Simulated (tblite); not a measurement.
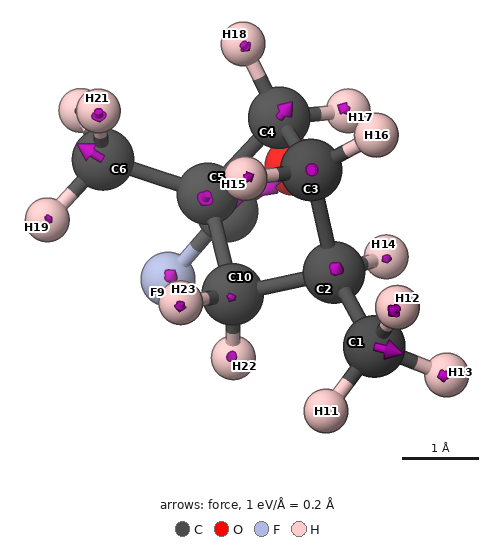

Starting geometry of C8H13FO with the computed forces as purple arrows. A ball-and-stick model, seen from a free direction.

All numbers below come from tblite, GFN2-xTB geometry optimisation, gas phase. 

> Is this structure relaxed? If not, where do the atoms go?

It isn't relaxed: the largest force vector, on a C atom, is 3.63 eV/Å. The final displacements have little in common with the starting forces (cosine between the two patterns 0.19). The energy falls by 1.000 eV in 108 geometry steps. The largest move after the best rigid fit is that of an H atom, 1.19 Å. Largest moves by element: H 1.19 Å, C 0.27 Å, O 0.20 Å, F 0.16 Å. Some distances before and after: C–O 1.228 → 1.180 Å, C–C 1.506 → 1.544 Å, C–H 1.125 → 1.087 Å, C–C 1.494 → 1.530 Å. Bond angles that change, for instance: C–C–O 121.9° → 130.7°, C–C–C 95.8° → 103.8°, C–C–F 118.5° → 111.1°. Groups turn about C–C by about 55°, C–C by about 25°.
